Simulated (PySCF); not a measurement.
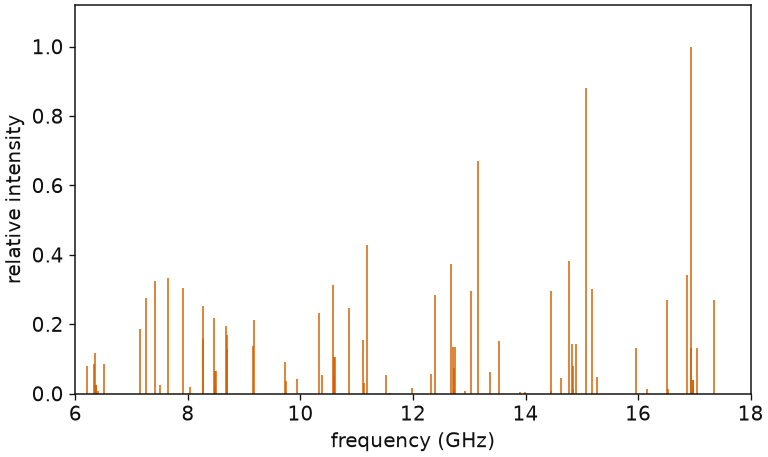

Simulated rotational absorption lines between 6 and 18 GHz at 1.5 K: rigid rotor with the equilibrium constants and dipole of one optimised conformer (PBE0-D3(BJ)/def2-SVP, PySCF 2.14.0), commonest isotopes; no centrifugal distortion, hyperfine structure, internal rotation or nuclear-spin weights; lines within 1 MHz of each other are summed.

Question: Which molecule gives this spectrum?
A. C₃H₈GeS, SMILES C=C[CH2][GeH2][SH], singlet
B. C₅H₇Cl, SMILES ClC=C1CCC1
C. C₄H₁₀GeSi, SMILES C[SiH](C)C#[C][GeH3], singlet
D. C₃H₁₀Si₂, SMILES C[SiH2]/C=C/[SiH3]

Answer: Option D. Rotational constants A, B, C = 8.164, 1.112, 1.008 GHz, |μa|, |μb|, |μc| = 0.45, 0.67, 0.00 D.

Caveats: coarse grid, loose stop and no frequency check, small forces are noise and the end may be a saddle.

Run times: 4 timed runs behind this (PBE0-D3(BJ)/def2-SVP geometry optimisation; inputs of 13 to 16 atoms) took 48 to 69 s of wall time each, on one thread (processor not recorded).
